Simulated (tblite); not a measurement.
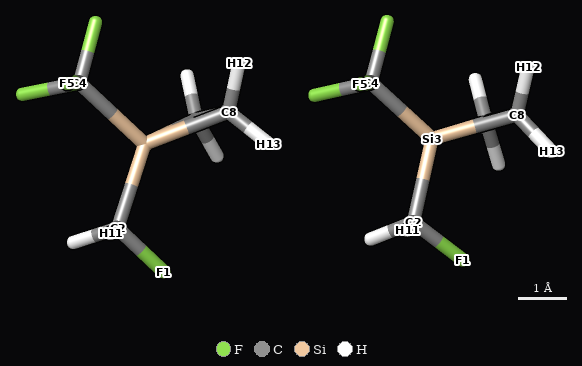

Two geometries of C$_{4}$H$_{6}$F$_{4}$Si, drawn at one scale. One is the start of a relaxation, the other its converged end. The picture is a stick view, seen at a tilt.

Method: GFN2-xTB geometry optimisation, gas phase in tblite 0.8.0. 

**Which of the two is the end point?**

The left one is the relaxed one. An F atom moves most after the best rigid fit: 0.32 Å. Largest moves by element: F 0.32 Å, H 0.28 Å, C 0.18 Å, Si 0.14 Å. Some distances before and after: C–Si 1.795 → 1.942 Å, C–Si 1.830 → 1.910 Å, C–C 1.498 → 1.554 Å, C–Si 1.849 → 1.879 Å. Among the angles between lasting bonds that change: C–Si–C 118.1° → 127.9°, C–Si–C 121.4° → 115.4°, Si–C–H 115.4° → 120.9°. Over 32 geometry steps the energy falls by 0.511 eV.
